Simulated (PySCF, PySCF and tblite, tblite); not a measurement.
# 1,2-diamino-2-methylpropane (C4H12N2): a path driven as pyramidal inversion, and NMR exchange

Aim: the barrier and rate of pyramidal inversion in 1,2-diamino-2-methylpropane (C4H12N2) (`CC(C)(N)CN`), and what it does to NMR lines.

Programs: PySCF 2.14.0 with density-fitted response routines of our own, and tblite 0.8.0. All values are computed, except where a source is named. Atoms count from 0 throughout.

### 1 The molecule as given

18 atoms, charge 0, multiplicity 1; geometry from: force field or distance geometry start.

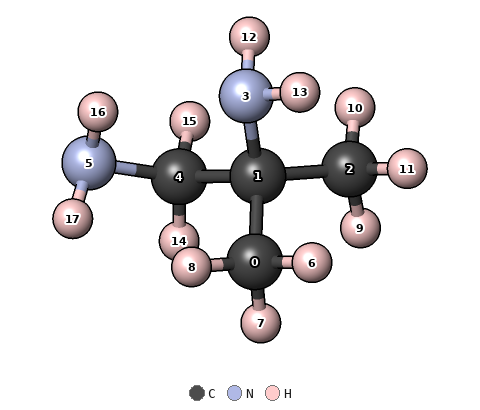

The starting geometry (carbon dark grey, nitrogen light blue, hydrogen pink), atoms numbered.

### 2 GFN2-xTB relaxation, start minimum

What the job is given:

```
{"job": {"xc": "GFN2-xTB", "basis": "xTB", "kind": "relax"}, "charge": 0, "multiplicity": 1}
C     -0.534900     0.168000    -1.434100
C     -0.209200     0.122300     0.054200
C     -1.469300    -0.171000     0.872900
N      0.338200     1.445400     0.439500
C      0.856700    -0.987600     0.362700
N      2.188300    -0.628600    -0.145400
H     -1.317300     0.922100    -1.644200
H     -0.913200    -0.792600    -1.778900
H      0.334900     0.424100    -2.042000
H     -1.906000    -1.142800     0.604600
H     -1.279300    -0.181500     1.945200
H     -2.251800     0.588000     0.686900
H      0.549800     1.434300     1.455800
H     -0.373600     2.151500     0.317500
H      0.549200    -1.935500    -0.078000
H      0.941900    -1.136400     1.450200
H      2.314000     0.370700     0.083400
H      2.172900    -0.644000    -1.162000
```

On the command line:

```bash
OMP_NUM_THREADS=1 python ens_run.py task.json out
```

This one command runs the whole study; its stages follow in the order run.

Log:

```text
step      E/eV     max force
  0    -558.00834    1.074
  1    -558.05376    0.379
  2    -558.06492    0.245
  3    -558.07866    0.204
  4    -558.08508    0.165
  5    -558.08904    0.161
  6    -558.09195    0.122
  7    -558.09454    0.110
  8    -558.09623    0.092
  9    -558.09746    0.099
 10    -558.09850    0.102
 11    -558.09946    0.075
 12    -558.10026    0.075
 13    -558.10097    0.061
 14    -558.10171    0.065
 15    -558.10245    0.060
 16    -558.10304    0.065
 17    -558.10346    0.048
 18    -558.10384    0.049
 19    -558.10426    0.051
 20    -558.10474    0.054
 21    -558.10524    0.057
 22    -558.10572    0.045
 23    -558.10612    0.041
 24    -558.10640    0.040
 25    -558.10659    0.031
 26    -558.10674    0.031
 27    -558.10686    0.026
 28    -558.10695    0.024
 29    -558.10701    0.020
 30    -558.10707    0.024
 31    -558.10716    0.031
 32    -558.10728    0.033
 33    -558.10741    0.032
 34    -558.10752    0.028
 35    -558.10764    0.025
 36    -558.10777    0.031
 37    -558.10788    0.023
 38    -558.10794    0.016
 39    -558.10797    0.016
 40    -558.10800    0.017
 41    -558.10804    0.021
 42    -558.10810    0.018
 43    -558.10816    0.019
 44    -558.10822    0.016
 45    -558.10829    0.021
 46    -558.10836    0.023
 47    -558.10846    0.025
 48    -558.10855    0.024
 49    -558.10865    0.026
 50    -558.10874    0.028
 51    -558.10881    0.017
 52    -558.10885    0.014
 53    -558.10888    0.013
 54    -558.10891    0.020
 55    -558.10896    0.022
 56    -558.10901    0.024
 57    -558.10907    0.021
 58    -558.10912    0.015
 59    -558.10917    0.019
 60    -558.10921    0.013
 61    -558.10924    0.011
 62    -558.10926    0.009
 63    -558.10928    0.015
 64    -558.10930    0.012
 65    -558.10931    0.006
 66    -558.10931    0.005
 67    -558.10932    0.006
 68    -558.10932    0.007
 69    -558.10933    0.007
 70    -558.10934    0.006
 71    -558.10934    0.006
 72    -558.10935    0.007
 73    -558.10936    0.007
 74    -558.10937    0.006
 75    -558.10937    0.005
 76    -558.10938    0.005
 77    -558.10938    0.005
 78    -558.10939    0.005
 79    -558.10939    0.003
 80    -558.10939    0.003
 81    -558.10939    0.002
```

Gain 0.101 eV; displacement 0.09 Å root mean square.

### 3 Relaxed scan, inversion

What the job is given:

```
{"job": {"xc": "GFN2-xTB", "basis": "xTB", "coordinate": [["t", [13, 1, 12, 3], 0.3333333333333333], ["t", [1, 12, 13, 3], 0.3333333333333333], ["t", [12, 13, 1, 3], 0.3333333333333333]], "kind": "drive"}, "charge": 0, "multiplicity": 1}
C     -0.532023     0.196794    -1.418641
C     -0.226973     0.140134     0.080224
C     -1.507346    -0.208567     0.854674
N      0.331918     1.432213     0.471229
C      0.854293    -0.928091     0.380937
N      2.153849    -0.674992    -0.205782
H     -1.349689     0.888565    -1.611161
H     -0.815659    -0.785969    -1.786827
H      0.339769     0.545941    -1.966512
H     -1.891047    -1.176433     0.542349
H     -1.306485    -0.247797     1.924322
H     -2.276420     0.541612     0.674988
H      0.510860     1.447274     1.470286
H     -0.323349     2.177694     0.262195
H      0.504490    -1.904992     0.038626
H      0.995488    -0.981378     1.465732
H      2.434737     0.272501     0.028949
H      2.094828    -0.728192    -1.217245
```

Log:

```text
point  coordinate     E/eV
  0    -27.800     -558.07002
  1    -19.100     -557.98364
  2     -9.900     -557.89702
  3     -0.400     -557.84478
  4      9.200     -557.84280
  5     18.900     -557.93613
  6     27.600     -558.01092
  7     35.300     -558.04258
```

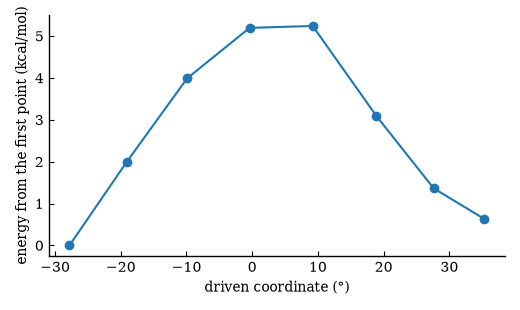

Energy along the scan.

### 4 Nudged elastic band, leg 1

The job, as its differences from that of step 3:

```diff
@@ -1,2 +1,2 @@
-{"job": {"xc": "GFN2-xTB", "basis": "xTB", "coordinate": [["t", [13, 1, 12, 3], 0.3333333333333333], ["t", [1, 12, 13, 3], 0.3333333333333333], ["t", [12, 13, 1, 3], 0.3333333333333333]], "kind": "drive"}, "charge": 0, "multiplicity": 1}
+{"job": {"xc": "GFN2-xTB", "basis": "xTB", "kind": "neb"}, "charge": 0, "multiplicity": 1}
 C     -0.532023     0.196794    -1.418641
```

Log:

```text
image   E - E0 / eV
  0       0.0000
  1       5.4448
  2       5.1832
  3       5.3141
  4       0.7196
  5       0.0694
  6       0.0655
```

The run did not converge, so its numbers are no properties of the molecule.

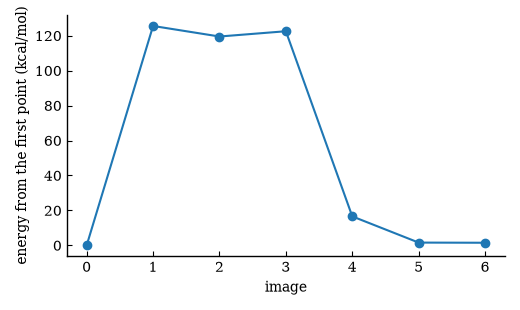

Energy along the band.

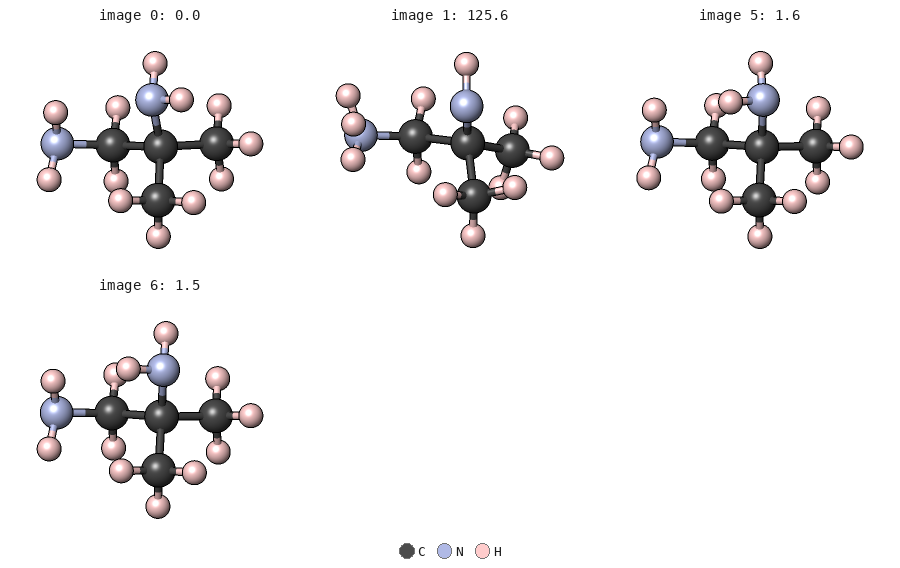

Images along the band, with energies in kcal/mol.

### 5 Saddle search, leg 1

What the job is given:

```
{"job": {"xc": "GFN2-xTB", "basis": "xTB", "kind": "saddle"}, "charge": 0, "multiplicity": 1}
C     -0.542820     0.224072    -1.386255
C     -0.276405     0.140311     0.119061
C     -1.567116    -0.297254     0.840041
N      0.150479     1.430367     0.596364
C      0.832114    -0.903792     0.415502
N      2.125854    -0.637466    -0.182633
H     -1.354712     0.919711    -1.583183
H     -0.822484    -0.749826    -1.779182
H      0.340903     0.576931    -1.914783
H     -1.897599    -1.269906     0.483408
H     -1.394764    -0.355849     1.912274
H     -2.356463     0.428736     0.659528
H      0.783845     1.486551     1.367102
H      0.018642     2.243826     0.033263
H      0.502873    -1.889173     0.080249
H      0.978413    -0.944786     1.499396
H      2.409666     0.313958     0.032036
H      2.069574    -0.716410    -1.192186
```

Log:

```text
step      E/eV     max force
  0    -557.84280   0.2470
  1    -557.85400   0.5205
  2    -557.85096   0.3010
  3    -557.87401   0.4035
  4    -557.89178   0.6300
  5    -557.90998   0.7406
  6    -557.93550   0.5385
  7    -557.95447   0.4982
  8    -557.96594   0.5220
  9    -557.97337   0.1892
 10    -557.97879   0.6148
 11    -557.97910   0.1162
 12    -557.98610   0.1507
 13    -557.99303   0.2712
 14    -557.98949   0.0966
 15    -557.98919   0.0785
 16    -557.98380   0.0811
 17    -557.97819   0.1016
 18    -557.97278   0.1072
 19    -557.96765   0.1008
 20    -557.96055   0.1208
 21    -557.95552   0.1253
 22    -557.95143   0.1993
 23    -557.94870   0.0512
 24    -557.94582   0.3915
 25    -557.94925   0.0518
 26    -557.95032   0.0088
 27    -557.95080   0.0314
 28    -557.95063   0.0051
 29    -557.95084   0.0110
 30    -557.95086   0.0022
lowest wavenumbers (cm-1): -237.6 116.5 188.2 231.8 234.6 303.0
```

Hardware: 1 thread of Arm Neoverse V1, shared host.

Point group C1; 1 imaginary mode, 238i cm⁻¹, carried by H13, H12. It was not shown to link both ends.

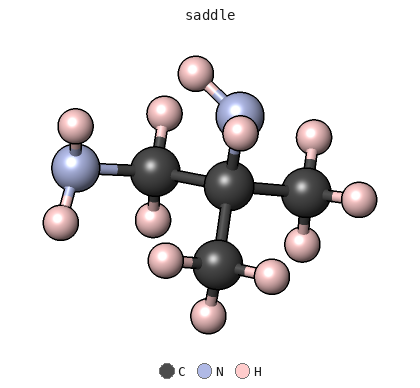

The saddle point.

### 6 Shieldings, start: PBE0/pcSseg-1 in chloroform

What the job is given:

```
{"job": {"kind": "nmr", "xc": "PBE0", "basis": "pcSseg-1", "solvent": "chloroform", "pop": false}, "charge": 0, "multiplicity": 1}
C     -0.532023     0.196794    -1.418641
C     -0.226973     0.140134     0.080224
C     -1.507346    -0.208567     0.854674
N      0.331918     1.432213     0.471229
C      0.854293    -0.928091     0.380937
N      2.153849    -0.674992    -0.205782
H     -1.349689     0.888565    -1.611161
H     -0.815659    -0.785969    -1.786827
H      0.339769     0.545941    -1.966512
H     -1.891047    -1.176433     0.542349
H     -1.306485    -0.247797     1.924322
H     -2.276420     0.541612     0.674988
H      0.510860     1.447274     1.470286
H     -0.323349     2.177694     0.262195
H      0.504490    -1.904992     0.038626
H      0.995488    -0.981378     1.465732
H      2.434737     0.272501     0.028949
H      2.094828    -0.728192    -1.217245
```

Log:

```text
coarse grid: 13912 points
cycle   1  E = -268.7070961359  dE =  4.634e-01  |g| = 5.136e-01  |ddm| = 3.490e+00
cycle   2  E = -268.6942393671  dE =  1.286e-02  |g| = 5.844e-01  |ddm| = 9.305e-01
cycle   3  E = -268.7709992107  dE = -7.676e-02  |g| = 4.463e-02  |ddm| = 4.878e-01
cycle   4  E = -268.7712907126  dE = -2.915e-04  |g| = 2.228e-02  |ddm| = 4.638e-02
cycle   5  E = -268.7713982845  dE = -1.076e-04  |g| = 3.984e-03  |ddm| = 2.015e-02
cycle   6  E = -268.7714016828  dE = -3.398e-06  |g| = 9.299e-04  |ddm| = 3.786e-03
final grid: 131280 points
cycle   7  E = -268.8044388134  dE = -6.557e-05  |g| = 1.052e-02  |ddm| = 4.414e-02
cycle   8  E = -268.8044293626  dE =  9.451e-06  |g| = 1.237e-02  |ddm| = 2.095e-02
cycle   9  E = -268.8044660581  dE = -3.670e-05  |g| = 5.941e-04  |ddm| = 1.105e-02
cycle  10  E = -268.8044661173  dE = -5.913e-08  |g| = 2.847e-04  |ddm| = 7.137e-04
cycle  11  E = -268.8044661352  dE = -1.796e-08  |g| = 4.597e-05  |ddm| = 2.520e-04
cycle  12  E = -268.8044661356  dE = -3.569e-10  |g| = 2.108e-05  |ddm| = 4.862e-05
converged SCF energy = -268.8044661356

GIAO shielding tensors (ppm)
atom      isotropic    diamagn.    paramagn.     s11        s22        s33       span
  0 C      160.715     248.406     -87.692    140.800    152.156    189.188     48.388
  1 C      134.678     243.920    -109.242    121.873    136.128    146.034     24.160
  2 C      153.223     248.254     -95.031    135.079    136.666    187.924     52.846
  3 N      205.683     317.994    -112.311    164.634    207.173    245.244     80.610
  4 C      128.815     245.190    -116.375    105.534    128.835    152.077     46.543
  5 N      245.365     318.174     -72.808    211.684    258.934    265.479     53.795
  6 H       30.822      31.618      -0.796     27.232     28.844     36.391      9.160
  7 H       30.989      31.583      -0.594     27.235     28.007     37.725     10.490
  8 H       30.338      31.826      -1.488     26.123     29.325     35.565      9.442
  9 H       30.605      31.250      -0.645     26.692     27.969     37.155     10.463
 10 H       30.831      31.483      -0.652     27.298     28.567     36.627      9.329
 11 H       30.565      31.370      -0.805     27.169     28.308     36.217      9.048
 12 H       31.298      33.679      -2.381     25.114     27.788     40.991     15.877
 13 H       30.921      33.412      -2.491     24.529     28.619     39.614     15.085
 14 H       29.215      31.414      -2.199     24.400     29.557     33.687      9.287
 15 H       29.248      31.625      -2.377     23.571     30.168     34.005     10.435
 16 H       29.971      32.659      -2.688     21.874     29.188     38.850     16.976
 17 H       30.921      32.332      -1.411     23.820     28.494     40.448     16.628
```

Run time: 17 s. Hardware: 1 thread of Arm Neoverse V1, shared host; peak memory 0.86 GiB.

Key values: HOMO -6.64 eV, LUMO 1.34 eV; dipole 2.60 D.

### 7 Shieldings, saddle of leg 1: PBE0/pcSseg-1 in chloroform

What the job is given:

```
{"job": {"kind": "nmr", "xc": "PBE0", "basis": "pcSseg-1", "solvent": "chloroform", "pop": false}, "charge": 0, "multiplicity": 1}
C     -0.532300     0.249917    -1.367631
C     -0.297662     0.147981     0.143848
C     -1.588900    -0.322806     0.827010
N      0.045940     1.457294     0.707544
C      0.823361    -0.878290     0.447992
N      2.109116    -0.637461    -0.178211
H     -1.368514     0.916687    -1.567613
H     -0.763787    -0.727957    -1.784149
H      0.346796     0.645085    -1.877110
H     -1.909054    -1.282904     0.430988
H     -1.425899    -0.416499     1.896830
H     -2.375307     0.409068     0.665105
H      0.961286     1.452640     1.140441
H      0.024968     2.185933     0.006115
H      0.490581    -1.872438     0.141331
H      0.984379    -0.895305     1.530625
H      2.435869     0.303202     0.021990
H      2.039128    -0.734147    -1.185105
```

Log:

```text
coarse grid: 13912 points
cycle   1  E = -268.7002268826  dE =  4.641e-01  |g| = 5.194e-01  |ddm| = 3.495e+00
cycle   2  E = -268.6877036976  dE =  1.252e-02  |g| = 5.879e-01  |ddm| = 9.363e-01
cycle   3  E = -268.7652995051  dE = -7.760e-02  |g| = 4.394e-02  |ddm| = 4.905e-01
cycle   4  E = -268.7655835888  dE = -2.841e-04  |g| = 2.178e-02  |ddm| = 4.463e-02
cycle   5  E = -268.7656850144  dE = -1.014e-04  |g| = 4.151e-03  |ddm| = 1.993e-02
cycle   6  E = -268.7656887388  dE = -3.724e-06  |g| = 8.469e-04  |ddm| = 4.207e-03
final grid: 131280 points
cycle   7  E = -268.7983343025  dE = -5.690e-05  |g| = 1.031e-02  |ddm| = 3.683e-02
cycle   8  E = -268.7983258211  dE =  8.481e-06  |g| = 1.200e-02  |ddm| = 2.029e-02
cycle   9  E = -268.7983606798  dE = -3.486e-05  |g| = 5.005e-04  |ddm| = 1.070e-02
cycle  10  E = -268.7983607212  dE = -4.133e-08  |g| = 2.455e-04  |ddm| = 5.904e-04
cycle  11  E = -268.7983607347  dE = -1.351e-08  |g| = 3.630e-05  |ddm| = 1.999e-04
cycle  12  E = -268.7983607349  dE = -2.375e-10  |g| = 1.591e-05  |ddm| = 4.141e-05
converged SCF energy = -268.7983607349

GIAO shielding tensors (ppm)
atom      isotropic    diamagn.    paramagn.     s11        s22        s33       span
  0 C      159.221     249.393     -90.172    134.700    155.512    187.450     52.750
  1 C      135.746     243.258    -107.512    120.243    138.480    148.515     28.272
  2 C      152.400     247.338     -94.938    131.644    140.148    185.407     53.763
  3 N      219.367     319.119     -99.752    156.909    231.766    269.427    112.517
  4 C      129.099     245.649    -116.550    105.958    129.336    152.004     46.046
  5 N      247.382     318.679     -71.297    211.261    262.013    268.872     57.611
  6 H       30.577      31.678      -1.101     27.283     28.578     35.870      8.587
  7 H       30.950      31.799      -0.849     27.120     27.833     37.897     10.776
  8 H       30.479      32.651      -2.173     26.360     29.616     35.459      9.099
  9 H       30.957      31.134      -0.177     26.869     28.390     37.611     10.742
 10 H       30.632      30.832      -0.200     27.080     28.493     36.324      9.245
 11 H       30.416      30.795      -0.379     27.043     28.280     35.926      8.883
 12 H       30.833      34.226      -3.393     24.350     28.312     39.837     15.487
 13 H       31.111      33.847      -2.737     24.283     28.630     40.418     16.135
 14 H       29.211      31.515      -2.304     23.810     29.970     33.852     10.042
 15 H       29.191      31.559      -2.368     23.584     29.968     34.022     10.438
 16 H       30.664      33.331      -2.667     23.207     28.953     39.833     16.626
 17 H       30.885      32.781      -1.896     23.782     28.315     40.557     16.775
```

Wall time 17 s (1 thread of Arm Neoverse V1, shared host); peak memory 0.82 GiB.

In short: HOMO -6.55 eV, LUMO 1.29 eV; dipole 1.96 D.

### 8 Shieldings, end: PBE0/pcSseg-1 in chloroform

What the job is given:

```
{"job": {"kind": "nmr", "xc": "PBE0", "basis": "pcSseg-1", "solvent": "chloroform", "pop": false}, "charge": 0, "multiplicity": 1}
C     -0.601145     0.204191    -1.402669
C     -0.306589     0.153518     0.098510
C     -1.557985    -0.294979     0.855270
N      0.010484     1.509770     0.534327
C      0.843021    -0.852538     0.397390
N      2.122881    -0.576320    -0.226618
H     -1.429235     0.883000    -1.586200
H     -0.862204    -0.783780    -1.773619
H      0.260654     0.570849    -1.957921
H     -1.892868    -1.265111     0.498603
H     -1.352691    -0.369674     1.921034
H     -2.351965     0.431795     0.707520
H      0.197451     1.526967     1.531105
H      0.831944     1.861126     0.053104
H      0.533251    -1.852538     0.084518
H      1.011382    -0.876014     1.479845
H      2.445145     0.355550     0.016436
H      2.045780    -0.628687    -1.236202
```

Log:

```text
coarse grid: 13912 points
cycle   1  E = -268.7056421205  dE =  4.637e-01  |g| = 5.172e-01  |ddm| = 3.492e+00
cycle   2  E = -268.6924066140  dE =  1.324e-02  |g| = 5.883e-01  |ddm| = 9.246e-01
cycle   3  E = -268.7702373580  dE = -7.783e-02  |g| = 4.469e-02  |ddm| = 4.832e-01
cycle   4  E = -268.7705331310  dE = -2.958e-04  |g| = 2.198e-02  |ddm| = 4.645e-02
cycle   5  E = -268.7706365756  dE = -1.034e-04  |g| = 4.079e-03  |ddm| = 1.984e-02
cycle   6  E = -268.7706401281  dE = -3.552e-06  |g| = 9.066e-04  |ddm| = 4.039e-03
final grid: 131280 points
cycle   7  E = -268.8036569991  dE = -6.482e-05  |g| = 1.054e-02  |ddm| = 4.513e-02
cycle   8  E = -268.8036480393  dE =  8.960e-06  |g| = 1.230e-02  |ddm| = 2.062e-02
cycle   9  E = -268.8036842582  dE = -3.622e-05  |g| = 5.358e-04  |ddm| = 1.079e-02
cycle  10  E = -268.8036843049  dE = -4.671e-08  |g| = 2.657e-04  |ddm| = 6.387e-04
cycle  11  E = -268.8036843206  dE = -1.569e-08  |g| = 4.080e-05  |ddm| = 2.289e-04
cycle  12  E = -268.8036843209  dE = -2.938e-10  |g| = 1.802e-05  |ddm| = 4.594e-05
converged SCF energy = -268.8036843209

GIAO shielding tensors (ppm)
atom      isotropic    diamagn.    paramagn.     s11        s22        s33       span
  0 C      161.535     248.448     -86.913    140.463    155.357    188.786     48.323
  1 C      135.004     243.684    -108.680    122.664    136.268    146.082     23.418
  2 C      157.266     247.725     -90.459    138.921    143.608    189.270     50.349
  3 N      218.042     318.324    -100.281    167.343    215.320    271.463    104.120
  4 C      126.702     245.750    -119.048    104.239    125.083    150.784     46.545
  5 N      249.288     318.571     -69.283    210.821    261.554    275.489     64.668
  6 H       30.760      31.052      -0.292     27.233     28.503     36.544      9.311
  7 H       31.137      31.619      -0.482     27.360     28.013     38.039     10.679
  8 H       30.487      32.327      -1.840     26.254     29.616     35.591      9.338
  9 H       30.775      31.023      -0.248     26.909     28.306     37.109     10.200
 10 H       30.825      31.279      -0.454     27.053     28.527     36.895      9.842
 11 H       30.491      30.626      -0.136     26.861     28.053     36.558      9.697
 12 H       31.671      33.751      -2.080     24.916     27.692     42.406     17.490
 13 H       30.124      34.244      -4.120     23.692     27.823     38.858     15.167
 14 H       29.047      31.749      -2.702     23.881     29.639     33.621      9.739
 15 H       29.452      31.876      -2.424     23.638     30.535     34.184     10.546
 16 H       30.537      33.224      -2.686     23.144     28.660     39.808     16.663
 17 H       31.039      32.853      -1.814     23.694     28.461     40.962     17.268
```

It took 17 s on 1 thread of Arm Neoverse V1, shared host; peak memory 0.85 GiB.

In short: HOMO -6.42 eV, LUMO 1.30 eV; dipole 0.44 D.

[end of part 1 of 2]
